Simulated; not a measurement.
**A vacancy of Ga at several sites of generalised stacking fault on (111) (glide set) of a GaP-AlP solid solution (72 atoms)**

Aim: make a vacancy of Ga at several sites of generalised stacking fault on (111) (glide set) of a GaP-AlP solid solution (72 atoms), relax each, and compare their energies.

Calculated with an electronic-structure code; Kohn-Sham DFT, PBE, PAW (set soft_1), plane waves.

## (1) The starting structure

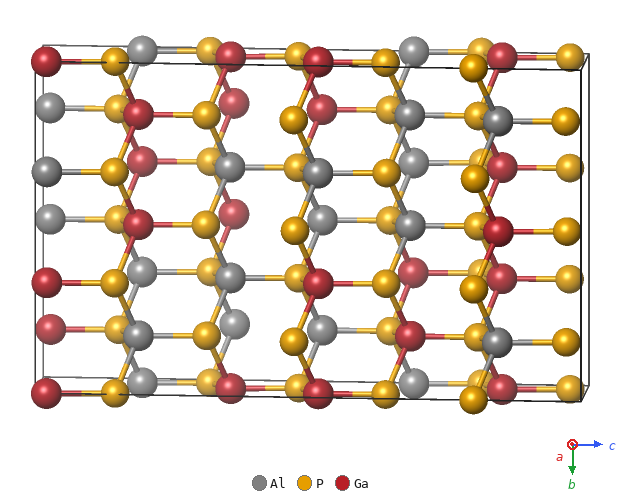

Start, viewed from the side, with the c axis across the page; aluminium grey, phosphorus orange, gallium red. Some periodic images of atoms are drawn too.

The cell holds 72 atoms: 18 Al, 36 P and 18 Ga. Cell: a = 6.683 Å, b = 11.576 Å, c = 19.305 Å, α = 90.0°, β = 81.7°, γ = 90.0°. It derives from GaP and AlP. Zinc-blende GaP lattice (a = 5.4569 Å, the value set for the mixture), cell with z along [111], 1 x 3 x 2 periods; the third cell vector is tilted by 0.417 of 1/2[11-2] and lengthened by 0.2 Å, so the cell holds one fault (glide set); displaced by a Gaussian of 0.01 Å; 18 of 36 Ga sites given to Al at random (lattice constant by Vegard's rule between GaP and AlP).

## (2) Single point at the start

The forces at the start show how far the geometry lies from a minimum of this functional.

The input, input.yaml:

```yaml
crystal:
  lattice:
    - [6.68331, 0.0, 0.0]
    - [0.0, 11.57583, 0.0]
    - [2.78473, 0.0, 19.10326]
  atoms:
    - { symbol: Al, position: [0.49153, 0.16469, 0.0197] }
    - { symbol: P, position: [0.44334, 0.16679, 0.14378] }
    - { symbol: Ga, position: [0.7546, 0.16707, 0.18567] }
    - { symbol: P, position: [0.70708, 0.16841, 0.30947] }
    - { symbol: Ga, position: [0.99255, 0.00086, 0.0202] }
    - { symbol: P, position: [0.93557, 0.99994, 0.14529] }
    - { symbol: Al, position: [0.25699, 0.00026, 0.18533] }
    - { symbol: P, position: [0.20374, 0.99992, 0.30897] }
    - { symbol: Ga, position: [0.51885, 0.00057, 0.35109] }
    - { symbol: P, position: [0.46875, 0.99819, 0.47508] }
    - { symbol: Al, position: [0.49086, 0.50025, 0.01993] }
    - { symbol: P, position: [0.43977, 0.50019, 0.14412] }
    - { symbol: Ga, position: [0.75422, 0.49929, 0.18554] }
    - { symbol: P, position: [0.70489, 0.49907, 0.30821] }
    - { symbol: Al, position: [0.99252, 0.33292, 0.0212] }
    - { symbol: P, position: [0.93855, 0.3325, 0.14419] }
    - { symbol: Ga, position: [0.25581, 0.33346, 0.18511] }
    - { symbol: P, position: [0.20494, 0.33304, 0.30974] }
    - { symbol: Al, position: [0.5207, 0.33354, 0.34983] }
    - { symbol: P, position: [0.47225, 0.33383, 0.47335] }
    - { symbol: Ga, position: [0.02172, 0.16518, 0.34972] }
    - { symbol: P, position: [0.96954, 0.16589, 0.47316] }
    - { symbol: Ga, position: [0.28312, 0.16698, 0.51505] }
    - { symbol: P, position: [0.23278, 0.16713, 0.63881] }
    - { symbol: Al, position: [0.55168, 0.16577, 0.67972] }
    - { symbol: P, position: [0.49639, 0.16812, 0.80432] }
    - { symbol: Ga, position: [0.78523, 0.99898, 0.51551] }
    - { symbol: P, position: [0.73274, 0.00038, 0.63795] }
    - { symbol: Al, position: [0.05043, 0.99979, 0.68001] }
    - { symbol: P, position: [0.99861, 0.99964, 0.80309] }
    - { symbol: Ga, position: [0.31564, 0.00029, 0.84556] }
    - { symbol: P, position: [0.26333, 0.99913, 0.9693] }
    - { symbol: Ga, position: [0.49117, 0.83227, 0.02075] }
    - { symbol: P, position: [0.43967, 0.83227, 0.14452] }
    - { symbol: Al, position: [0.75725, 0.834, 0.18553] }
    - { symbol: P, position: [0.70354, 0.83366, 0.3098] }
    - { symbol: Ga, position: [0.99126, 0.66708, 0.0211] }
    - { symbol: P, position: [0.94028, 0.66769, 0.14438] }
    - { symbol: Al, position: [0.25372, 0.66656, 0.18487] }
    - { symbol: P, position: [0.20519, 0.66552, 0.30996] }
    - { symbol: Al, position: [0.52477, 0.66677, 0.35088] }
    - { symbol: P, position: [0.46939, 0.66695, 0.47434] }
    - { symbol: Ga, position: [0.02262, 0.4993, 0.34953] }
    - { symbol: P, position: [0.96909, 0.49988, 0.47545] }
    - { symbol: Al, position: [0.28387, 0.49997, 0.51595] }
    - { symbol: P, position: [0.23371, 0.50024, 0.63909] }
    - { symbol: Al, position: [0.54917, 0.49908, 0.68094] }
    - { symbol: P, position: [0.49751, 0.50033, 0.80384] }
    - { symbol: Al, position: [0.78534, 0.33394, 0.51502] }
    - { symbol: P, position: [0.7343, 0.3328, 0.63998] }
    - { symbol: Al, position: [0.05043, 0.33503, 0.67968] }
    - { symbol: P, position: [0.99929, 0.33295, 0.80581] }
    - { symbol: Ga, position: [0.31331, 0.3315, 0.84581] }
    - { symbol: P, position: [0.26596, 0.33201, 0.96894] }
    - { symbol: Al, position: [0.81295, 0.16751, 0.84539] }
    - { symbol: P, position: [0.7623, 0.16751, 0.96848] }
    - { symbol: Al, position: [0.01746, 0.83139, 0.35079] }
    - { symbol: P, position: [0.969, 0.83433, 0.47359] }
    - { symbol: Al, position: [0.28304, 0.83207, 0.51549] }
    - { symbol: P, position: [0.23204, 0.83381, 0.63928] }
    - { symbol: Ga, position: [0.54778, 0.83262, 0.68084] }
    - { symbol: P, position: [0.49643, 0.83534, 0.80375] }
    - { symbol: Ga, position: [0.78231, 0.66741, 0.51579] }
    - { symbol: P, position: [0.73448, 0.66631, 0.6391] }
    - { symbol: Ga, position: [0.05201, 0.66597, 0.67865] }
    - { symbol: P, position: [0.99642, 0.66618, 0.8038] }
    - { symbol: Ga, position: [0.31536, 0.66634, 0.84504] }
    - { symbol: P, position: [0.26407, 0.66693, 0.96825] }
    - { symbol: Ga, position: [0.81547, 0.50025, 0.84606] }
    - { symbol: P, position: [0.7613, 0.49922, 0.97104] }
    - { symbol: Al, position: [0.81777, 0.83486, 0.84413] }
    - { symbol: P, position: [0.7623, 0.83301, 0.96964] }
kpoints:
  mp_grid: { grid: [2, 1, 1] }
hamiltonian:
  xc: pbe
  pseudopotentials: { kind: paw, paw: { folder: soft_1 } }
scf:
  occupations: { method: gaussian, width: 0.05 }
output:
  forces: true
```

Run with:

```
$ dft run input.yaml --threads 4 --pin off --max-ram 15872MiB --backend cpu --events-out ev --progress --plain --runs-dir out
```

Numbers of over 12 decimals in the logs are rounded to 6 here.

The program printed:

```text
Engine: dft, aarch64-unknown-linux-gnu
Pseudopotentials: kind: paw
Pseudopotential: Al, paw, valence charge 3, recommended cutoff 420 eV (normal), soft_1/Al.paw
Pseudopotential: P, paw, valence charge 5, recommended cutoff 420 eV (normal), soft_1/P.paw
Pseudopotential: Ga, paw, valence charge 13, recommended cutoff 420 eV (normal), soft_1/Ga.paw
[... 5 lines on functional and potentials left out ...]
Crystal: 72 atoms, lattice volume = 1477.921 Å³
Basis set: ecut = 420 eV, 28913 PW (Γ), exchange–correlation on 90×160×270 points (8 copies of the dense FFT grid, shifted against one another)
Bands: 306, of which v1, the nominal top of the filled ones, is band 234 counted from 1 (233 counted from 0)
Symmetry: 1 space group operations
Space group: P1 (ITA 1), of the structure as read, at distance tolerance 1.1e-4 Å
k-points: 2
[... 7 lines on functional and potentials left out ...]
Initial density: superposition of atomic densities (chi_scale 0.1, normalization cell, long waves kept (reshape's long-wave potential 0.05 eV rms))
Initial wavefunctions: pseudopotential atomic-orbital guess
Functional: x = pbe(κ = 0.804, μ = 0.219515), c = pbe(β = 0.066725)
SCF iter   1: F=—  HF=-105008.051092 eV  |F-HF|=—  |Δ(HF+E_count)|=         —  Δρ=4.87e-2  dr2=3.71e1  ethr=3.10e-3  ⟨swp⟩=8.0  Hψ=3067  notcnv=0  defer=26
preconditioner: auto → Resta (q_TF=auto, 2.252 Å⁻¹)  ε∞=3.9  [insulator: Δε(μ)=1.620 eV  Ē_g=12.171 eV  σ=0.050 eV  W_gap=1.00  n_scr=286 (ndim 8)  ℏωp=20.9 eV  f_vac=0.000  D(μ)=0.00/eV (n_scr^D=0)  ε∞_Penn≈3.9]
SCF iter   2: F=—  HF=-105000.040857 eV  |F-HF|=—  |Δ(HF+E_count)|=    8.01e0  Δρ=2.61e-2  dr2=9.05e0  ethr=3.10e-3  ⟨swp⟩=2.5  Hψ=956  notcnv=0  defer=131
SCF iter   3: F=—  HF=-104998.409542 eV  |F-HF|=—  |Δ(HF+E_count)|=    1.63e0  Δρ=4.88e-3  dr2=4.32e-1  ethr=1.93e-3  ⟨swp⟩=3.5  Hψ=964  notcnv=0  defer=131
SCF iter   4: F=—  HF=-104998.404172 eV  |F-HF|=—  |Δ(HF+E_count)|=   5.37e-3  Δρ=2.48e-3  dr2=1.09e-1  ethr=9.24e-5  ⟨swp⟩=4.0  Hψ=978  notcnv=0  defer=131
SCF iter   5: F=—  HF=-104998.373207 eV  |F-HF|=—  |Δ(HF+E_count)|=   3.10e-2  Δρ=8.65e-4  dr2=1.14e-2  ethr=2.32e-5  ⟨swp⟩=2.0  Hψ=1035  notcnv=0  defer=61
automatic band count: iteration 5 solves 271 bands in place of 306: the levels show a gap, and the empty bands left out lie too high to hold charge; the band table lists the bands solved (type scf.n_extra_bands for more)
SCF iter   6: F=—  HF=-104998.389552 eV  |F-HF|=—  |Δ(HF+E_count)|=   1.63e-2  Δρ=2.11e-4  dr2=2.12e-3  ethr=2.43e-6  ⟨swp⟩=2.0  Hψ=1019  notcnv=0  defer=61
SCF iter   7: F=—  HF=-104998.390383 eV  |F-HF|=—  |Δ(HF+E_count)|=   8.31e-4  Δρ=7.33e-5  dr2=2.44e-4  ethr=4.53e-7  ⟨swp⟩=2.0  Hψ=949  notcnv=0  defer=61
SCF iter   8: F=—  HF=-104998.390462 eV  |F-HF|=—  |Δ(HF+E_count)|=   7.90e-5  Δρ=2.82e-5  dr2=1.45e-5  ethr=5.21e-8  ⟨swp⟩=2.0  Hψ=949  notcnv=0  defer=61
SCF iter   9: F=—  HF=-104998.390567 eV  |F-HF|=—  |Δ(HF+E_count)|=   1.05e-4  Δρ=1.36e-5  dr2=3.38e-6  ethr=3.10e-9  ⟨swp⟩=2.5  Hψ=950  notcnv=0  defer=61
SCF iter  10: F=—  HF=-104998.390569 eV  |F-HF|=—  |Δ(HF+E_count)|=   1.77e-6  Δρ=5.22e-6  dr2=5.95e-7  ethr=7.21e-10  ⟨swp⟩=2.0  Hψ=949  notcnv=0  defer=61
SCF iter  11: F=-104998.390569 eV  HF=-104998.390569 eV  |F-HF|=8.29e-8  |Δ(HF+E_count)|=   2.15e-8  Δρ=1.58e-6  dr2=5.42e-8  ethr=2.14e-11  ⟨swp⟩=4.0  Hψ=2192  notcnv=0
SCF 1 converged in 11 iterations: F = -104998.390569 eV  dr2 = 5.42e-8
  greatest PAW one-centre occupation: 0.995 electrons in one spin orbital (limit 2), on the Ga atom at site 4 (counted from 0), in its partial waves of l = 2
SCF converged after 11 iterations
Free energy (F): -104998.390569 eV
Harris-Foulkes:  -104998.390569 eV  (|F-HF|=8.29e-8)
Internal energy: -104998.390569 eV  (E = F + TS)
E sigma→0 (E₀):  -104998.390569 eV
Fermi energy:    7.255997 eV
--- Per-component energies (eV) ---
  E_band       = -1178.125978
  E_kinetic    = 4926.718525
  E_local      = -38888.664156  (includes V_loc(G=0)·N_el)
  E_nonlocal   = -308.873576
  E_hartree    = 22259.754444
  E_xc         = -4452.932291
  E_vxc        = -3741.055844  (∫ρ·V_xc dr)
  E_paw        = -64404.961184  (= ΣΔE_a)
  E_vpaw       = -7685.759663  (= ΣTr[D̂ρ^β])
  E_aug_tail   = -0.003741  (compensation charges beyond the density's cutoff)
  E_ewald      = -24129.428589
  E_smearing   = -0.000000  (= −TS)
  E_closure    = -0.000000  (closes the sum)
  Σ components = -104998.390569   (vs F -104998.390569, Δ=0.00e0)
--- Forces (eV/Å), atoms counted from 1 ---
  atom   1  Al    -7.53527831    -0.05591257     2.56160235
  atom   2  P     -0.43149877    -0.03157385    -0.12199353
  atom   3  Ga     0.06929038    -0.04297966     0.16606632
  atom   4  P     -0.25910286    -0.26216450    -0.08120819
  atom   5  Ga    -7.37152540     0.01922361     2.79548457
  atom   6  P      0.21646582     0.13948475    -0.36458952
  atom   7  Al    -0.06144252     0.01287012    -0.07492186
  atom   8  P     -0.00220049    -0.26296969    -0.08542128
  atom   9  Ga     0.06795855     0.13828985     0.06965844
  atom  10  P     -0.09287202     0.20029058    -0.12194779
  atom  11  Al    -8.23722414     0.02049182     2.77699526
  atom  12  P     -0.21760234     0.02461910    -0.16967932
  atom  13  Ga     0.08544047     0.10097012    -0.11984881
  atom  14  P      0.02462128     0.15187127     0.19540195
[...]
atom  71  Al    -0.30830858    -0.19286946     0.36799115
  atom  72  P      7.44226417     0.06279513    -2.82513261
  max |Σ_I F_I| component: 7.18e-5 eV/Å
```

Wall time 20 s (4 threads of Arm Neoverse V2, shared host); peak memory 4.3 GiB; 77 s of CPU time.

Reading the cycles: dr2 is the Hartree energy of the density residual (eV), the measure of convergence; HF is the Harris–Foulkes estimate of the energy, which meets the free energy F at convergence.

The r.m.s. force at the start is 1.8 eV/Å.

## (3) Relaxation

The atoms are relaxed in the fixed cell, aiming at the force tolerance of the input.

The input, input.yaml:

```yaml
crystal:
  lattice:
    - [6.68331, 0.0, 0.0]
    - [0.0, 11.57583, 0.0]
    - [2.78473, 0.0, 19.10326]
  atoms:
    [... the 72 atom lines of step 2 ...]
kpoints:
  mp_grid: { grid: [2, 1, 1] }
hamiltonian:
  xc: pbe
  pseudopotentials: { kind: paw, paw: { folder: soft_1 } }
scf:
  occupations: { method: gaussian, width: 0.05 }
output:
  forces: true
relax:
  f_tol: 0.05
  max_steps: 120
```

The program printed:

```text
[...]
Crystal: 72 atoms, lattice volume = 1477.921 Å³
Basis set: ecut = 420 eV, 28913 PW (Γ), exchange–correlation on 90×160×270 points (8 copies of the dense FFT grid, shifted against one another)
Bands: 306, of which v1, the nominal top of the filled ones, is band 234 counted from 1 (233 counted from 0)
Symmetry: 1 space group operations
[...]
k-points: 2
[...]
SCF iter   1: F=—  HF=-105008.051092 eV  |F-HF|=—  |Δ(HF+E_count)|=         —  Δρ=4.87e-2  dr2=3.71e1  ethr=3.10e-3  ⟨swp⟩=8.0  Hψ=3067  notcnv=0  defer=26
[...]
SCF iter   7: F=—  HF=-104998.390478 eV  |F-HF|=—  |Δ(HF+E_count)|=   8.59e-4  Δρ=7.30e-5  dr2=2.50e-4  ethr=4.52e-7  ⟨swp⟩=2.0  Hψ=949  notcnv=0  defer=131
SCF iter   8: F=-104998.390560 eV  HF=-104998.390544 eV  |F-HF|=1.59e-5  |Δ(HF+E_count)|=   6.61e-5  Δρ=2.83e-5  dr2=1.44e-5  ethr=1.34e-8  ⟨swp⟩=3.0  Hψ=2153  notcnv=0
SCF 1 converged in 8 iterations: F = -104998.390560 eV  dr2 = 1.44e-5
[...]
relax step   1: F+E_penalty+E_count = -104998.39055958 eV  Δ(F+E_penalty+E_count) = +0.000e0 eV  max|allowed force component| = 8.345e0 eV/Å  Δτ_max = 0.0000 Å  (8 SCF iters, dr2 threshold 6.25e-5 eV, accepted)
[...]
relax step   2: F+E_penalty+E_count = -105007.32309802 eV  Δ(F+E_penalty+E_count) = -8.933e0 eV  max|allowed force component| = 2.223e0 eV/Å  Δτ_max = 0.1945 Å  (7 SCF iters, dr2 threshold 1.00e-4 eV, accepted)
[...]
relax step   3: F+E_penalty+E_count = -105008.81061496 eV  Δ(F+E_penalty+E_count) = -1.488e0 eV  max|allowed force component| = 2.200e-1 eV/Å  Δτ_max = 0.1643 Å  (6 SCF iters, dr2 threshold 1.00e-4 eV, accepted)
relax step   4: F+E_penalty+E_count = -105008.82460653 eV  Δ(F+E_penalty+E_count) = -1.399e-2 eV  max|allowed force component| = 2.533e-2 eV/Å  Δτ_max = 0.0306 Å  (6 SCF iters, dr2 threshold 3.02e-6 eV, accepted)
[...]
relax step   5: F+E_penalty+E_count = -105008.82460713 eV  Δ(F+E_penalty+E_count) = -6.038e-7 eV  max|allowed force component| = 2.536e-2 eV/Å  Δτ_max = 0.0000 Å  (3 SCF iters, accepted)
SCF converged after 3 iterations
Free energy (F): -105008.824607 eV
[...]
Internal energy: -105008.824607 eV  (E = F + TS)
E sigma→0 (E₀):  -105008.824607 eV
Fermi energy:    6.853641 eV
[...]
Σ components = -105008.824607   (vs F -105008.824607, Δ=0.00e0)
--- Forces (eV/Å), atoms counted from 1 ---
  atom   1  Al     0.00797324     0.00058682    -0.01906269
  atom   2  P     -0.00790648     0.00266391     0.01883244
  atom   3  Ga     0.00141412    -0.00313157     0.00541681
  atom   4  P      0.00584962     0.00381617    -0.00912391
[...]
atom  72  P     -0.02239274     0.00301783     0.01220294
  max |Σ_I F_I| component: 5.80e-5 eV/Å
--- Relaxed structure (5 steps of the walk, 5 accepted, 0 SCFs on fresh bases) ---
  F+E_penalty+E_count = -105008.82460713 eV   max|allowed force component| = 2.536e-2 eV/Å
  atoms:
    - { symbol: Al, position: [0.454352, 0.166508, 0.015598] }
    - { symbol: P, position: [0.412483, 0.166809, 0.140301] }
    - { symbol: Ga, position: [0.728679, 0.166855, 0.183115] }
    - { symbol: P, position: [0.689266, 0.166622, 0.307519] }
[...]
- { symbol: P, position: [0.803783, 0.833121, 0.973520] }
```

Elapsed: 67 s, on 4 threads; peak memory 4.4 GiB; 4.4 min of CPU time.

The relaxation converged after 5 steps, 10.4 eV below its start, with a largest force component of 0.025 eV/Å.

## (4) Single point at the relaxed geometry

The electronic structure is read at the final geometry, in a run of its own.

The input, input.yaml:

```yaml
crystal:
  lattice:
    - [6.68331, 0.0, 0.0]
    - [0.0, 11.57583, 0.0]
    - [2.78473, 0.0, 19.10326]
  atoms:
    - { symbol: Al, position: [0.45435, 0.16651, 0.0156] }
    - { symbol: P, position: [0.41248, 0.16681, 0.1403] }
    - { symbol: Ga, position: [0.72868, 0.16685, 0.18312] }
    - { symbol: P, position: [0.68927, 0.16662, 0.30752] }
    - { symbol: Ga, position: [0.95431, 0.99964, 0.01635] }
    - { symbol: P, position: [0.9121, 2.0e-05, 0.14096] }
    [... 60 atom lines left out ...]
    - { symbol: Ga, position: [0.34138, 0.66677, 0.84891] }
    - { symbol: P, position: [0.30352, 0.6666, 0.97368] }
    - { symbol: Ga, position: [0.84083, 0.5001, 0.84932] }
    - { symbol: P, position: [0.80328, 0.5, 0.97397] }
    - { symbol: Al, position: [0.84223, 0.83327, 0.849] }
    - { symbol: P, position: [0.80378, 0.83312, 0.97352] }
kpoints:
  mp_grid: { grid: [2, 1, 1] }
hamiltonian:
  xc: pbe
  pseudopotentials: { kind: paw, paw: { folder: soft_1 } }
scf:
  occupations: { method: gaussian, width: 0.05 }
output:
  forces: true
  stress: true
  populations: true
  dos:
    method: { smearing: { sigma: 0.1 } }
    de: 0.1
    projected: { site_lists: { Al: [Al], Ga: [Ga], P: [P] } }
  eigenvalues: true
  write_density: true
  write_potential: true
  volumetric_format: npy
```

The program printed:

```text
[...]
Crystal: 72 atoms, lattice volume = 1477.921 Å³
Basis set: ecut = 420 eV, 28913 PW (Γ), exchange–correlation on 90×160×270 points (8 copies of the dense FFT grid, shifted against one another)
Bands: 306, of which v1, the nominal top of the filled ones, is band 234 counted from 1 (233 counted from 0)
Symmetry: 1 space group operations
[...]
k-points: 2
[...]
SCF iter   1: F=—  HF=-105016.916129 eV  |F-HF|=—  |Δ(HF+E_count)|=         —  Δρ=4.77e-2  dr2=3.30e1  ethr=3.10e-3  ⟨swp⟩=8.5  Hψ=3030  notcnv=0  defer=20
[...]
SCF iter  10: F=-105008.824605 eV  HF=-105008.824605 eV  |F-HF|=6.22e-8  |Δ(HF+E_count)|=   2.24e-7  Δρ=1.96e-6  dr2=9.83e-8  ethr=2.14e-11  ⟨swp⟩=20.0  Hψ=6179  notcnv=0
SCF 1 converged in 10 iterations: F = -105008.824605 eV  dr2 = 9.83e-8
[...]
SCF converged after 10 iterations
Free energy (F): -105008.824605 eV
[...]
Internal energy: -105008.824605 eV  (E = F + TS)
E sigma→0 (E₀):  -105008.824605 eV
Fermi energy:    6.853630 eV
[...]
--- Forces (eV/Å), atoms counted from 1 ---
  atom   1  Al     0.00803223     0.00020058    -0.01961086
  atom   2  P     -0.00729647     0.00265551     0.01928746
  atom   3  Ga     0.00127817    -0.00270820     0.00472770
  atom   4  P      0.00526439     0.00383022    -0.00846998
  atom   5  Ga    -0.00746156     0.00498170    -0.01287380
  atom   6  P      0.00435627     0.00460021     0.02460046
  atom   7  Al    -0.00570744    -0.00838553     0.00350243
  atom   8  P      0.00365257     0.00184097    -0.01456576
  atom   9  Ga     0.00259550    -0.00060710     0.00379758
  atom  10  P     -0.00169163     0.00747264    -0.01068497
  atom  11  Al     0.00620001     0.00006958    -0.02040920
  atom  12  P     -0.00680237    -0.00135607     0.01837921
  atom  13  Ga    -0.00092479     0.00738486     0.00828980
  atom  14  P      0.00282608    -0.00532059    -0.01781139
[...]
atom  71  Al    -0.00356091     0.00227143    -0.00405207
  atom  72  P     -0.02211175     0.00331306     0.01156706
  max |Σ_I F_I| component: 1.22e-4 eV/Å
--- Stress (GPa, compression-positive) ---
        0.872913      -0.001667      -1.112878
       -0.001667       3.438436      -0.001285
       -1.112853      -0.001285       0.364945
  P = ⅓ Tr σ = 1.5588 GPa (15.588 kbar)
--- Band table (eV) ---
[...]
--- Löwdin populations: 72 sites ---
  site symbol       q [e]
     0     Al      2.5674
     1      P      5.2348
     2     Ga     12.8640
[...]
71      P      5.1617
  spilling = 0.003995 (of n_electrons = 468.000000)
```

Run time: 37 s. Hardware: 4 threads; peak memory 4.3 GiB.

Numbers from this run:

| Item | Value |
| --- | --- |
| free energy | -105008.8246 eV |
| free energy per atom | -1458.4559 eV/atom |
| SCF cycles | 10 |
| pressure | 1.559 GPa |
| r.m.s. force component | 0.00854 eV/Å |
| longest force | 0.02614 eV/Å |
| Fermi energy | 6.854 eV |
| gap (highest filled to lowest empty level) | 1.655 eV |
| spilling of the projection | 0.003995 |

[end of part 1 of 2]

[Logs are printed without paths, hosts, clocks, repeated set-up lines and the standing remarks that a program may print on its own settings, such as how far it seeks lower states.]

[Hosts, paths, dates, database ids (printed as entryN), source tags and the programs' standing remarks are cut or masked in the printed files.]
